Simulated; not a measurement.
**Molecular dynamics of TaNH3Cl2OF (part 1 of 2)**

TaNH3Cl2OF, computed with RHF/def2-SVP.

One setting was made poor on purpose. It belongs to a series of runs on one base structure; here: dynamics from the start. Figures and captions count atoms from 1; the log counts them from 0 in places.

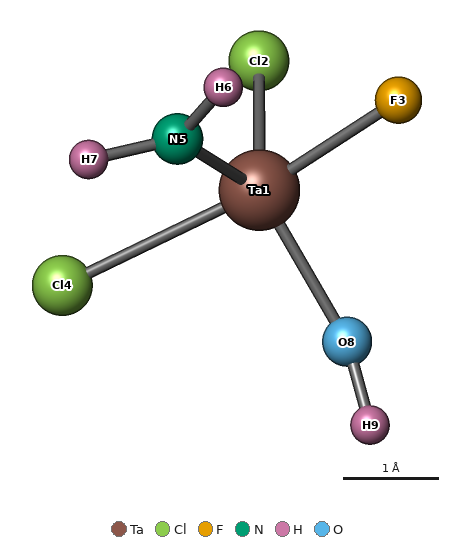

Fig. 1: The input geometry (ball-and-stick view, seen at a tilt; atoms are numbered from 1 in the order of the input). Sticks mark near contacts.

**Summary**

```json
{"quantity": "outcome", "value": "finished"}
{"quantity": "mean temperature over the second half", "value": "480 K"}
{"quantity": "trajectory", "value": "40 steps, 80 fs"}
{"quantity": "ensemble", "value": "nvt_langevin"}
{"quantity": "temperature in the input", "value": "500.0 K"}
{"quantity": "time step", "value": "2.0 fs"}
{"quantity": "potential energy (last step)", "value": "−32808.0940 eV"}
{"quantity": "mean-field energy (last step)", "value": "−32808.0940 eV"}
{"quantity": "largest force (length of the vector) (last step)", "value": "3.561 eV/Å"}
{"quantity": "hardware", "value": "4 threads of Intel Xeon (Sapphire Rapids), 64 GiB of memory available, shared host"}
{"quantity": "wall time", "value": "45 s (CPU time 2.6 min)"}
{"quantity": "peak memory", "value": "0.32 GiB"}
```

A deliberately poor setting: time step. So short a trajectory is not equilibrated. The logged temperature at the start can lie below the typed one, since it is counted over all degrees of freedom.

**Input**
```yaml
crystal:
  periodic: [false, false, false]
  atoms:
    - { symbol: Ta, position_ang: [-0.013874, 0.055361, 0.085114] }
    - { symbol: Cl, position_ang: [2.326329, -0.040072, 0.082487] }
    - { symbol: F, position_ang: [-0.015392, 0.401719, 1.941356] }
    - { symbol: Cl, position_ang: [-0.140494, 0.034406, -2.296355] }
    - { symbol: "N", position_ang: [-0.980927, 1.752789, -0.010134] }
    - { symbol: H, position_ang: [-1.201485, 2.27936, 0.817001] }
    - { symbol: H, position_ang: [-1.30949, 2.196726, -0.847407] }
    - { symbol: O, position_ang: [-0.951645, -1.534198, 0.263314] }
    - { symbol: H, position_ang: [-1.679322, -2.131192, 0.200625] }
basis:
  gaussian: { orbitals: def2-SVP }
hamiltonian:
  xc: hf
md:
  timestep: 2.0
  n_steps: 40
  ensemble: nvt_langevin
  temperature: 500.0
  initial_velocities: maxwell_boltzmann
  seed: 698924
  friction: 0.05
```

Launch command:
```bash
dft run input.yaml --threads 4 --pin off --max-ram 5120MiB --backend cpu --events-out ev --progress --plain --runs-dir out
```

**The program's output**
```
Engine: dft, x86_64-unknown-linux-gnu
Functional definition: HF
  exchange = exact_x
  correlation = 0
1297 factors; integrals over basis functions are off by at most 3.5e-4 eV
mean field evaluation 1: about -32801.0536 eV, gradient 6.0e1 eV
mean field evaluation 2: about -32801.2298 eV, gradient 6.0e1 eV
mean field evaluation 4: about -32808.4285 eV, gradient 4.0e0 eV
mean field evaluation 8: about -32808.5039 eV, gradient 3.5e-1 eV
mean field -32808.50437499 eV, -1205.6902973777 hartree, gradient 9.2e-6 eV, S^2 0.000000; 0 other end points of the search recorded, 0 dependent functions left out
the calculation of the forces begins
reference -32808.50437499 eV, -1205.6902973777 hartree; 37, 37 occupied and 88, 88 virtual orbitals, 1297 factors
md step     0: t =     0.00 fs  T =   444.4 K  F+E_penalty+E_count = -32808.50437499 eV  E_kin = 0.517040 eV  (43 SCF iters)
these checks for a lower state are left out or cut short: starts, cluster_reference, orbital_swaps, neighbouring_geometries, increment
1297 factors; integrals over basis functions are off by at most 3.5e-4 eV
mean field evaluation 16: about -32808.0875 eV, gradient 1.9e1 eV
mean field -32808.44087706 eV, -1205.6879638720 hartree, gradient 1.5e-5 eV, S^2 0.000000; 0 other end points of the search recorded, 0 dependent functions left out
[... from here on the field's lines of each further geometry are left out, up to the last ...]
md step     1: t =     2.00 fs  T =   348.1 K  F+E_penalty+E_count = -32808.44087706 eV  E_kin = 0.404975 eV  (41 SCF iters)
md step     2: t =     4.00 fs  T =   277.3 K  F+E_penalty+E_count = -32808.45138466 eV  E_kin = 0.322632 eV  (40 SCF iters)
md step     3: t =     6.00 fs  T =   252.0 K  F+E_penalty+E_count = -32808.37316621 eV  E_kin = 0.293214 eV  (41 SCF iters)
md step     4: t =     8.00 fs  T =   242.2 K  F+E_penalty+E_count = -32808.38886108 eV  E_kin = 0.281817 eV  (40 SCF iters)
md step     5: t =    10.00 fs  T =   295.4 K  F+E_penalty+E_count = -32808.28458902 eV  E_kin = 0.343700 eV  (40 SCF iters)
md step     6: t =    12.00 fs  T =   258.3 K  F+E_penalty+E_count = -32808.27452583 eV  E_kin = 0.300445 eV  (41 SCF iters)
md step     7: t =    14.00 fs  T =   229.2 K  F+E_penalty+E_count = -32808.16793877 eV  E_kin = 0.266686 eV  (40 SCF iters)
md step     8: t =    16.00 fs  T =   257.3 K  F+E_penalty+E_count = -32808.30451535 eV  E_kin = 0.299367 eV  (41 SCF iters)
md step     9: t =    18.00 fs  T =   369.6 K  F+E_penalty+E_count = -32808.26739028 eV  E_kin = 0.429968 eV  (40 SCF iters)
md step    10: t =    20.00 fs  T =   300.8 K  F+E_penalty+E_count = -32808.21620685 eV  E_kin = 0.349917 eV  (38 SCF iters)
md step    11: t =    22.00 fs  T =   263.1 K  F+E_penalty+E_count = -32808.21292042 eV  E_kin = 0.306080 eV  (40 SCF iters)
md step    12: t =    24.00 fs  T =   302.3 K  F+E_penalty+E_count = -32808.22570877 eV  E_kin = 0.351701 eV  (40 SCF iters)
md step    13: t =    26.00 fs  T =   384.7 K  F+E_penalty+E_count = -32808.19680869 eV  E_kin = 0.447562 eV  (40 SCF iters)
md step    14: t =    28.00 fs  T =   412.0 K  F+E_penalty+E_count = -32808.21423446 eV  E_kin = 0.479272 eV  (39 SCF iters)
md step    15: t =    30.00 fs  T =   325.9 K  F+E_penalty+E_count = -32808.17521638 eV  E_kin = 0.379174 eV  (39 SCF iters)
md step    16: t =    32.00 fs  T =   413.5 K  F+E_penalty+E_count = -32808.32390997 eV  E_kin = 0.481016 eV  (40 SCF iters)
md step    17: t =    34.00 fs  T =   430.4 K  F+E_penalty+E_count = -32807.99327585 eV  E_kin = 0.500695 eV  (41 SCF iters)
md step    18: t =    36.00 fs  T =   537.5 K  F+E_penalty+E_count = -32808.06545957 eV  E_kin = 0.625257 eV  (39 SCF iters)
md step    19: t =    38.00 fs  T =   553.7 K  F+E_penalty+E_count = -32807.90963455 eV  E_kin = 0.644105 eV  (41 SCF iters)
md step    20: t =    40.00 fs  T =   521.2 K  F+E_penalty+E_count = -32808.12076607 eV  E_kin = 0.606379 eV  (40 SCF iters)
md step    21: t =    42.00 fs  T =   389.5 K  F+E_penalty+E_count = -32808.05845520 eV  E_kin = 0.453172 eV  (38 SCF iters)
md step    22: t =    44.00 fs  T =   473.1 K  F+E_penalty+E_count = -32808.13239223 eV  E_kin = 0.550351 eV  (41 SCF iters)
md step    23: t =    46.00 fs  T =   492.0 K  F+E_penalty+E_count = -32808.09193949 eV  E_kin = 0.572417 eV  (41 SCF iters)
md step    24: t =    48.00 fs  T =   482.9 K  F+E_penalty+E_count = -32808.13032826 eV  E_kin = 0.561810 eV  (40 SCF iters)
md step    25: t =    50.00 fs  T =   633.4 K  F+E_penalty+E_count = -32808.11139796 eV  E_kin = 0.736825 eV  (41 SCF iters)
md step    26: t =    52.00 fs  T =   539.6 K  F+E_penalty+E_count = -32808.09656381 eV  E_kin = 0.627745 eV  (41 SCF iters)
md step    27: t =    54.00 fs  T =   451.9 K  F+E_penalty+E_count = -32808.02571239 eV  E_kin = 0.525680 eV  (41 SCF iters)
md step    28: t =    56.00 fs  T =   392.9 K  F+E_penalty+E_count = -32808.09907162 eV  E_kin = 0.457076 eV  (41 SCF iters)
md step    29: t =    58.00 fs  T =   371.8 K  F+E_penalty+E_count = -32808.04918099 eV  E_kin = 0.432498 eV  (40 SCF iters)
md step    30: t =    60.00 fs  T =   436.0 K  F+E_penalty+E_count = -32808.13632199 eV  E_kin = 0.507179 eV  (40 SCF iters)
md step    31: t =    62.00 fs  T =   397.1 K  F+E_penalty+E_count = -32808.07654068 eV  E_kin = 0.461912 eV  (40 SCF iters)
md step    32: t =    64.00 fs  T =   426.4 K  F+E_penalty+E_count = -32808.11456283 eV  E_kin = 0.496049 eV  (40 SCF iters)
md step    33: t =    66.00 fs  T =   415.5 K  F+E_penalty+E_count = -32808.16151464 eV  E_kin = 0.483399 eV  (40 SCF iters)
md step    34: t =    68.00 fs  T =   491.0 K  F+E_penalty+E_count = -32808.18701702 eV  E_kin = 0.571183 eV  (40 SCF iters)
md step    35: t =    70.00 fs  T =   594.3 K  F+E_penalty+E_count = -32808.22695107 eV  E_kin = 0.691396 eV  (40 SCF iters)
md step    36: t =    72.00 fs  T =   557.4 K  F+E_penalty+E_count = -32808.16663828 eV  E_kin = 0.648490 eV  (41 SCF iters)
md step    37: t =    74.00 fs  T =   574.7 K  F+E_penalty+E_count = -32808.19746837 eV  E_kin = 0.668562 eV  (41 SCF iters)
md step    38: t =    76.00 fs  T =   482.6 K  F+E_penalty+E_count = -32808.12672573 eV  E_kin = 0.561426 eV  (40 SCF iters)
md step    39: t =    78.00 fs  T =   515.8 K  F+E_penalty+E_count = -32808.16222538 eV  E_kin = 0.600071 eV  (40 SCF iters)
the calculation of the forces begins
reference -32808.09403926 eV, -1205.6752178181 hartree; 37, 37 occupied and 88, 88 virtual orbitals, 1297 factors
1297 factors; integrals over basis functions are off by at most 3.3e-4 eV
mean field -32808.09403926 eV, -1205.6752178181 hartree, gradient 1.5e-5 eV, S^2 0.000000; 1 other end points of the search recorded, 0 dependent functions left out
the calculation of the forces begins
reference -32808.09403926 eV, -1205.6752178181 hartree; 37, 37 occupied and 88, 88 virtual orbitals, 1297 factors
md step    40: t =    80.00 fs  T =   441.0 K  F+E_penalty+E_count = -32808.09403926 eV  E_kin = 0.513078 eV  (40 SCF iters)
```

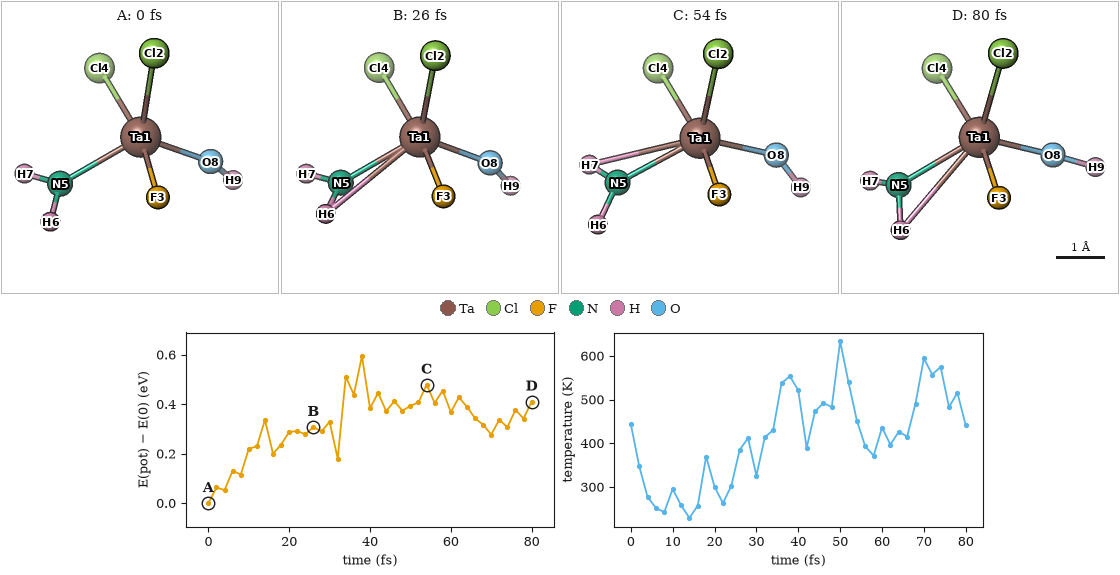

Fig. 2: Frames of the molecular dynamics (ball-and-stick, seen at a tilt) above the curves, on which the letters mark them. The trajectory kept here has 41 frames over 80 fs. The temperature starts at 444 K, ranges from 229 to 633 K and averages 480 K over the second half. The potential energy ends 0.410 eV above its first value. After an unweighted best fit of the last frame on the first, the root-mean-square displacement is 0.24 Å, and H9 has moved furthest (0.43 Å).

```
Total energy: -32808.09403926 eV, -1205.6752178181 hartree
Atom 0 at    -0.117427     0.159901     0.076851 Å, force     1.983188     1.226111    -0.916334 eV/Å
Atom 1 at     2.231305    -0.213694     0.188842 Å, force    -0.533309     0.422903    -0.223599 eV/Å
Atom 2 at    -0.146988     0.417937     1.951211 Å, force    -0.123933     0.437520    -0.176495 eV/Å
Atom 3 at    -0.258091     0.186885    -2.365740 Å, force     0.167514    -0.116474     0.784557 eV/Å
Atom 4 at    -1.117159     1.863488    -0.060384 Å, force    -0.664866    -0.536260     1.444164 eV/Å
Atom 5 at    -1.537616     2.135615     0.846048 Å, force     0.338533     0.242086    -1.373437 eV/Å
Atom 6 at    -1.617513     2.166714    -0.885119 Å, force     0.171537     0.174669     0.489380 eV/Å
Atom 7 at    -0.869243    -1.448758     0.280722 Å, force    -1.694042    -3.105169     0.412958 eV/Å
Atom 8 at    -1.203786    -2.312887     0.558283 Å, force     0.355377     1.254616    -0.441194 eV/Å
Dipole moment:    -0.811001    -0.203785     0.304801 e Å
```

**Trajectory as extended XYZ (Å, eV, eV/Å), 41 frames, from step=0 to step=40**
```
9
Properties=species:S:1:pos:R:3:forces:R:3 step=0 time_fs=0.0 energy=-32808.50437 temperature=444.4
Ta   -0.0139    0.0554    0.0851   -0.0071   0.0010   0.0047
Cl    2.3263   -0.0401    0.0825    0.0037  -0.0003   0.0005
F    -0.0154    0.4017    1.9414    0.0026  -0.0010  -0.0015
Cl   -0.1405    0.0344   -2.2964   -0.0001  -0.0001  -0.0014
N    -0.9809    1.7528   -0.0101   -0.0025  -0.0005  -0.0059
H    -1.2015    2.2794    0.8170    0.0004   0.0000   0.0044
H    -1.3095    2.1967   -0.8474    0.0027  -0.0035   0.0004
O    -0.9516   -1.5342    0.2633   -0.0145  -0.0039  -0.0016
H    -1.6793   -2.1312    0.2006    0.0147   0.0082   0.0004
9
Properties=species:S:1:pos:R:3:forces:R:3 step=1 time_fs=2.0 energy=-32808.44088 temperature=348.1
Ta   -0.0120    0.0588    0.0885   -0.2433  -0.0418  -0.3739
Cl    2.3199   -0.0521    0.0783    0.1246   0.0040   0.0043
F    -0.0161    0.3866    1.9328    0.0022   0.1291   0.3752
Cl   -0.1425    0.0301   -2.2993    0.0081   0.0059   0.0377
N    -0.9844    1.7594   -0.0195    1.0144  -1.7699   0.0312
H    -1.2037    2.2982    0.7598   -0.3860   0.9238   1.4934
H    -1.2439    2.1875   -0.8519   -0.5290   0.7574  -1.5299
O    -0.9607   -1.5252    0.2678   -0.0881  -0.0809  -0.0534
H    -1.6943   -2.1106    0.1559    0.0971   0.0724   0.0154
9
Properties=species:S:1:pos:R:3:forces:R:3 step=2 time_fs=4.0 energy=-32808.45139 temperature=277.3
Ta   -0.0095    0.0608    0.0914   -0.5994  -0.0627  -0.7641
Cl    2.3122   -0.0629    0.0734    0.2952   0.0016   0.0143
F    -0.0168    0.3749    1.9241    0.0278   0.2500   0.7929
Cl   -0.1445    0.0267   -2.2989    0.0097  -0.0101   0.0146
N    -0.9892    1.7629   -0.0309    0.4786  -0.1372   1.8053
H    -1.1799    2.3596    0.7819    0.1395  -0.6304  -0.7854
H    -1.2169    2.1940   -0.8821   -0.4009   0.5752  -0.9994
O    -0.9710   -1.5187    0.2741    0.3422   0.2452  -0.0202
H    -1.7074   -2.0814    0.1330   -0.2927  -0.2315  -0.0581
9
Properties=species:S:1:pos:R:3:forces:R:3 step=3 time_fs=6.0 energy=-32808.37317 temperature=252.0
Ta   -0.0070    0.0629    0.0937   -0.9098  -0.0639  -1.1566
Cl    2.3045   -0.0701    0.0687    0.4744  -0.0026   0.0246
F    -0.0183    0.3662    1.9172    0.0490   0.3637   1.1516
Cl   -0.1471    0.0221   -2.2987    0.0120  -0.0372  -0.0174
N    -0.9952    1.7647   -0.0409    0.1070   1.1616   0.5246
H    -1.1358    2.3859    0.7915    0.1056  -1.0587  -1.5958
H    -1.2143    2.2085   -0.9426    0.1007  -0.3629   1.1790
O    -0.9795   -1.5124    0.2798    1.1661   0.8085   0.1295
H    -1.7209   -2.0384    0.1213   -1.1051  -0.8086  -0.2395
9
Properties=species:S:1:pos:R:3:forces:R:3 step=4 time_fs=8.0 energy=-32808.38886 temperature=242.2
Ta   -0.0061    0.0662    0.0942   -1.1753  -0.1752  -1.4403
Cl    2.2940   -0.0749    0.0684    0.6818  -0.0049   0.0213
F    -0.0193    0.3602    1.9127    0.0529   0.4687   1.3650
Cl   -0.1510    0.0165   -2.3019    0.0098  -0.0446  -0.0041
N    -1.0013    1.7672   -0.0487    0.5680  -0.5091  -1.4615
H    -1.0900    2.3593    0.7429   -0.3210   0.5607   0.3455
H    -1.2215    2.1917   -0.9609    0.1107  -0.2923   1.3097
O    -0.9844   -1.5066    0.2848   -0.0903  -0.0796  -0.1593
H    -1.7672   -2.0098    0.1102    0.1635   0.0762   0.0235
9
Properties=species:S:1:pos:R:3:forces:R:3 step=5 time_fs=10.0 energy=-32808.28459 temperature=295.4
Ta   -0.0059    0.0701    0.0921   -1.5087  -0.5134  -1.5342
Cl    2.2817   -0.0788    0.0731    0.9219  -0.0038   0.0056
F    -0.0227    0.3595    1.9089    0.0512   0.5415   1.4554
Cl   -0.1575    0.0110   -2.3059    0.0084  -0.0367   0.0170
N    -1.0044    1.7669   -0.0606    1.3440  -2.3502   0.3355
H    -1.0561    2.3449    0.7231   -0.4522   1.2418   1.0475
H    -1.2326    2.1412   -0.9304   -0.5484   0.9775  -1.1601
O    -0.9894   -1.5062    0.2890   -1.6413  -0.9068  -0.5315
H    -1.8239   -1.9938    0.1089    1.8251   1.0502   0.3648
9
Properties=species:S:1:pos:R:3:forces:R:3 step=6 time_fs=12.0 energy=-32808.27453 temperature=258.3
Ta   -0.0058    0.0742    0.0887   -1.8244  -0.7657  -1.5158
Cl    2.2710   -0.0822    0.0799    1.1307  -0.0040  -0.0092
F    -0.0284    0.3610    1.9072    0.0565   0.5519   1.4381
Cl   -0.1634    0.0069   -2.3108    0.0149  -0.0479   0.0399
N    -1.0026    1.7657   -0.0719    1.1608  -0.2300   2.8997
H    -1.0312    2.3734    0.7853   -0.3722  -0.7700  -1.9872
H    -1.2696    2.1249   -0.9464   -0.4634   0.9409  -0.6641
O    -0.9977   -1.5075    0.2899    0.1771   0.2997  -0.1973
H    -1.8156   -1.9514    0.1206    0.1199   0.0251  -0.0043
9
Properties=species:S:1:pos:R:3:forces:R:3 step=7 time_fs=14.0 energy=-32808.16794 temperature=229.2
Ta   -0.0073    0.0789    0.0863   -1.9134  -0.9304  -1.4838
Cl    2.2642   -0.0839    0.0886    1.2291  -0.0042  -0.0173
F    -0.0355    0.3636    1.9074    0.0606   0.5381   1.3690
Cl   -0.1663    0.0033   -2.3141    0.0222  -0.0586   0.0643
N    -0.9959    1.7671   -0.0732    0.1852   1.1111   0.7445
H    -1.0272    2.3725    0.7945   -0.3653  -0.9013  -2.1616
H    -1.3273    2.1533   -0.9787    0.4451  -0.1737   1.7067
O    -1.0041   -1.5062    0.2898    3.2620   2.0039   0.3738
H    -1.7906   -1.9108    0.1356   -2.9253  -1.5848  -0.5957
9
Properties=species:S:1:pos:R:3:forces:R:3 step=8 time_fs=16.0 energy=-32808.30452 temperature=257.3
Ta   -0.0103    0.0841    0.0849   -1.7128  -1.3247  -1.3500
Cl    2.2625   -0.0828    0.0974    1.2069   0.0072  -0.0223
F    -0.0427    0.3647    1.9108    0.0579   0.5478   1.2314
Cl   -0.1673   -0.0010   -2.3157    0.0223  -0.0406   0.0797
N    -0.9852    1.7668   -0.0717    0.2472  -0.6772  -1.5184
H    -1.0302    2.3362    0.7228   -0.4467   1.1159   0.9937
H    -1.3378    2.1645   -0.9404    0.2674  -0.0817   0.8141
O    -1.0024   -1.5032    0.2917   -1.4370  -0.4161  -0.5157
H    -1.8678   -1.9370    0.1343    1.7946   0.8695   0.2875
9
Properties=species:S:1:pos:R:3:forces:R:3 step=9 time_fs=18.0 energy=-32808.26739 temperature=369.6
Ta   -0.0129    0.0899    0.0826   -1.4967  -1.9508  -1.0370
Cl    2.2627   -0.0818    0.1070    1.1293   0.0310  -0.0336
F    -0.0477    0.3588    1.9192    0.0508   0.5199   0.9074
Cl   -0.1647   -0.0038   -2.3219    0.0342  -0.0259   0.1733
N    -0.9732    1.7599   -0.0765    0.5962  -1.2747  -0.7326
H    -1.0398    2.3428    0.6835   -0.3861   1.5886   2.1324
H    -1.3228    2.1755   -0.8913   -0.3858   0.4688  -1.1490
O    -1.0060   -1.5041    0.2907   -1.3493  -0.2724  -0.5014
H    -1.8700   -1.9479    0.1543    1.8073   0.9156   0.2403
9
Properties=species:S:1:pos:R:3:forces:R:3 step=10 time_fs=20.0 energy=-32808.21621 temperature=300.8
Ta   -0.0140    0.0960    0.0796   -1.3437  -2.5195  -0.7037
Cl    2.2618   -0.0826    0.1195    1.1110   0.0513  -0.0523
F    -0.0510    0.3504    1.9278    0.0544   0.4688   0.6010
Cl   -0.1601   -0.0039   -2.3312    0.0625  -0.0391   0.2775
N    -0.9640    1.7474   -0.0836   -1.0014   3.1958   0.8512
H    -1.0690    2.4110    0.7184    0.1476  -1.3054  -1.0640
H    -1.3378    2.2165   -0.9093    0.4285  -0.6628   0.4002
O    -1.0138   -1.5022    0.2898    3.6171   2.5313   0.1177
H    -1.7943   -1.9296    0.1909   -3.0760  -1.7203  -0.4276
9
Properties=species:S:1:pos:R:3:forces:R:3 step=11 time_fs=22.0 energy=-32808.21292 temperature=263.1
Ta   -0.0144    0.1004    0.0779   -1.2224  -2.6916  -0.4724
Cl    2.2623   -0.0827    0.1315    1.0981   0.0571  -0.0730
F    -0.0507    0.3452    1.9354    0.0567   0.4760   0.3583
Cl   -0.1559   -0.0015   -2.3406    0.0850  -0.0522   0.3679
N    -0.9613    1.7433   -0.0910   -1.5020   4.3542   0.8937
H    -1.0844    2.4441    0.7009    0.3372  -1.8879  -1.3581
H    -1.3388    2.2291   -0.9184    0.6164  -1.0123   0.6328
O    -1.0137   -1.4915    0.2947    0.8442   0.9315  -0.2733
H    -1.8183   -1.9660    0.2172   -0.3132  -0.1746  -0.0758
9
Properties=species:S:1:pos:R:3:forces:R:3 step=12 time_fs=24.0 energy=-32808.22571 temperature=302.3
Ta   -0.0158    0.1013    0.0773   -1.0585  -2.3092  -0.3744
Cl    2.2663   -0.0812    0.1426    0.9751   0.0552  -0.1008
F    -0.0456    0.3413    1.9432    0.0282   0.5169   0.0992
Cl   -0.1539    0.0018   -2.3494    0.1049  -0.0554   0.4833
N    -0.9674    1.7504   -0.0985   -0.2399   0.8198  -0.4012
H    -1.0800    2.4039    0.6208   -0.1162   0.6527   1.6407
H    -1.3128    2.2068   -0.9074   -0.0880  -0.1869  -0.9917
O    -1.0100   -1.4759    0.2990   -1.7679  -0.9015  -0.4243
H    -1.8469   -2.0053    0.2540    2.1623   1.4085   0.0690
```
